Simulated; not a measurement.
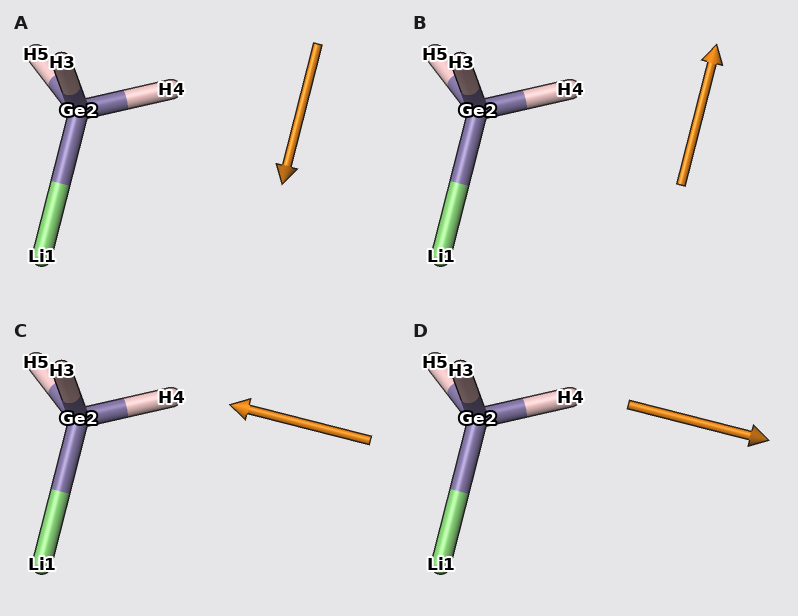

The same molecule four times, each with an arrow. The geometry was computed by an optimisation with PBE0-D4/def2-TZVP. No frequency run is at hand to confirm it as a minimum. Method: RKS PBE0-D4/def2-TZVP.

Which arrow points along the dipole moment, from the negative to the positive end?

Answer. A. The dipole moment is 7.41 D; it points from the side of H3, H4, H5 to the side of Li1 (the outermost atoms at the two ends).

Cost: the PBE0-D4/def2-TZVP relaxation behind this (5 atoms in its input) took 15 s of wall time on 2 threads of AMD EPYC 7571. The host was shared, and the program was a development build.
